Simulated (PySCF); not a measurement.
**Run report: C4H9Ga, excited-state calculation**

System: C4H9Ga.
Method: TDDFT WP04/pcSseg-1, vertical, gas phase, core orbitals frozen in the response (PySCF 2.14.0).

Some settings of this run were made unusual or wrong on purpose. The geometry comes from this level: GFN2-xTB.

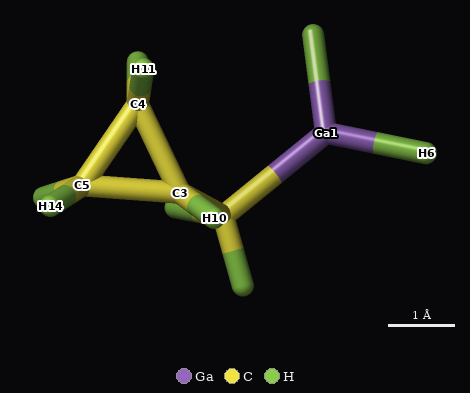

The structure (stick view, seen at a tilt; atoms are numbered from 1 in the order of the input). Sticks mark near contacts. Bond lengths as drawn: C–C 1.50 to 1.52 Å, C–Ga 2.04 Å, C–H 1.08 to 1.10 Å and Ga–H 1.58 to 1.59 Å.

The input
```
{"job": {"kind": "uv", "xc": "WP04", "basis": "pcSseg-1", "nstates": 3, "ntriplets": 5, "tda": false, "scf": {"guess": "1e", "max_cycle": 99}}, "charge": 0, "multiplicity": 1}
Ga     2.312495     0.199212     0.043630
C      0.662007    -0.802125    -0.610638
C     -0.482579    -0.498201     0.341906
C     -0.972865     0.916886     0.441829
C     -1.834988    -0.136817    -0.191356
H      3.495744    -0.412401     0.905744
H      2.521115     1.751272    -0.200147
H      0.396570    -0.440091    -1.612875
H      0.815146    -1.886363    -0.683023
H     -0.458633    -1.073289     1.262985
H     -1.264294     1.308662     1.405705
H     -0.511077     1.648668    -0.211062
H     -1.969625    -0.105202    -1.262327
H     -2.709693    -0.470682     0.347463
```

The first line tells a small driver script what to run in PySCF; the rest is the geometry in Å.

Launch command:
```bash
OMP_NUM_THREADS=1 python <driver script> task.json out
```

Output
```
final grid: 106472 points
cycle   1  E = -1667.2591603234  dE =  3.278e+01  |g| = 3.429e+01  |ddm| = 5.109e+01
cycle   2  E = -1751.4838843266  dE = -8.422e+01  |g| = 3.360e+01  |ddm| = 4.847e+01
cycle   3  E = -2040.8715187090  dE = -2.894e+02  |g| = 1.372e+01  |ddm| = 3.976e+01
cycle   4  E = -1977.5144608719  dE =  6.336e+01  |g| = 1.776e+01  |ddm| = 4.251e+01
cycle   5  E = -2051.1892516931  dE = -7.367e+01  |g| = 1.008e+01  |ddm| = 4.110e+01
cycle   6  E = -2078.6633713293  dE = -2.747e+01  |g| = 7.645e+00  |ddm| = 1.766e+01
cycle   7  E = -2093.4941871245  dE = -1.483e+01  |g| = 3.453e+00  |ddm| = 1.032e+01
cycle   8  E = -2096.6810526621  dE = -3.187e+00  |g| = 1.571e+00  |ddm| = 4.213e+00
cycle   9  E = -2097.2189128712  dE = -5.379e-01  |g| = 5.668e-01  |ddm| = 1.539e+00
cycle  10  E = -2097.2623804843  dE = -4.347e-02  |g| = 2.846e-01  |ddm| = 4.782e-01
cycle  11  E = -2097.2806092369  dE = -1.823e-02  |g| = 1.048e-01  |ddm| = 2.721e-01
cycle  12  E = -2097.2838883035  dE = -3.279e-03  |g| = 3.151e-02  |ddm| = 1.616e-01
cycle  13  E = -2097.2841346708  dE = -2.464e-04  |g| = 7.014e-03  |ddm| = 3.482e-02
cycle  14  E = -2097.2841448465  dE = -1.018e-05  |g| = 3.180e-03  |ddm| = 9.529e-03
cycle  15  E = -2097.2841472268  dE = -2.380e-06  |g| = 7.074e-04  |ddm| = 2.893e-03
cycle  16  E = -2097.2841473482  dE = -1.215e-07  |g| = 1.469e-04  |ddm| = 6.908e-04
cycle  17  E = -2097.2841473512  dE = -2.971e-09  |g| = 5.758e-05  |ddm| = 1.448e-04
cycle  18  E = -2097.2841473519  dE = -7.276e-10  |g| = 1.360e-05  |ddm| = 6.230e-05
converged SCF energy = -2097.2841473519

Static polarisability (au): isotropic 67.801, principal 54.650 64.071 84.683

Singlet excitations
state   eV       nm        f      main configurations
  1   4.6728    265.3   0.01277   H->L 0.99
  2   5.4634    226.9   0.00005   H-1->L 1.00
  3   5.9472    208.5   0.00060   H-2->L 1.00

Triplet excitations (Tamm-Dancoff, eV): 4.3961 5.0850 5.8965 6.1486 6.6645
```

What the run reported

```tsv
quantity	value
outcome	converged
total energy	−2097.284147 hartree
HOMO	−8.25 eV
LUMO	−2.98 eV
dipole moment	0.99 D
mean polarisability	67.80 a.u.
lowest singlet excitation	4.67 eV
hardware	1 CPU thread, shared host
wall time	31 s
peak memory	0.66 GiB
```

Diagnosis

Some settings of this run were drawn to be unusual or wrong. It converged; results that depend on the unusual settings are not reference values. Spin–orbit coupling is left out, which matters for the heavy atoms.

Hardware: one thread of Arm Neoverse V1. The machine was shared with other jobs.
